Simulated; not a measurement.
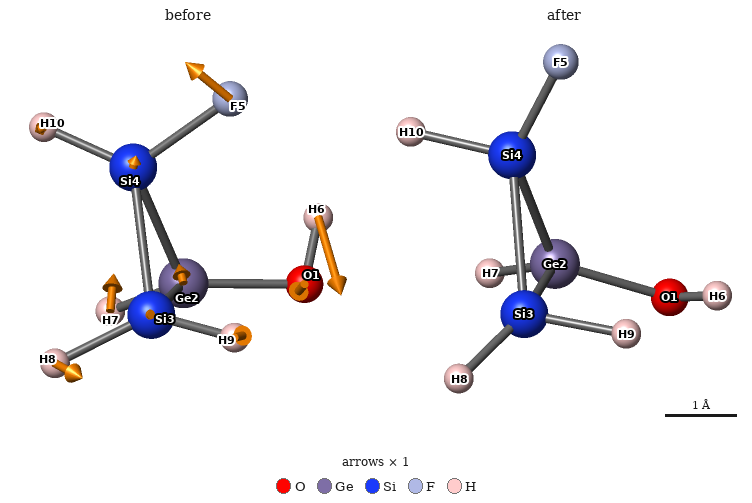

The structure of GeSi$_{2}$H$_{5}$OF (coarse preliminary run) before (left) and after (right) a relaxation, at one scale. The orange arrows give the displacements, at their true length.

A ball-and-stick model, seen from a free direction.

The start comes from a force field.

Theory: RKS PBE-D4/def2-SVP. Settings: force threshold 0.03 eV/Å; at most 200 steps.

Q: Summarise the run.

A: Over 26 accepted moves (31 points after the start) the energy falls by 100.2 kJ/mol. The largest force component goes from 3.9 to 0.022 eV/Å. The line search rejected the trial steps at points 16, 18, 22, 29, 30 of the run, counted from 0. The forces were under the threshold at step 14 (counted from 0), but the run went on from there. The atom that moves furthest after the best rigid fit is H6 (1.34 Å). By element the largest moves are H 1.34 Å, F 0.87 Å, O 0.53 Å, Ge 0.33 Å, Si 0.19 Å. Some distances before and after: Ge2–Si3 2.329 → 2.464 Å, Si4–H10 1.397 → 1.510 Å, Si4–F5 1.750 → 1.646 Å, Si3–Si4 2.219 → 2.316 Å. Among the angles between lasting bonds that change: Ge2–Si3–H8 111.0° → 139.7°, Ge2–Si4–F5 109.7° → 136.0°, Si4–Si3–H8 110.5° → 131.4°. Among other motions, torsion angles change about O1–Ge2 by about 95°.

The run behind this (10 atoms in its input) took 26 s on 4 threads of Intel Xeon 6975P-C. Launch command: `dft run in.yaml --threads 4 --pin off --events-out ev --progress --plain --max-ram 10444MiB`. The host was shared, so the time is rough. The program was a development build.
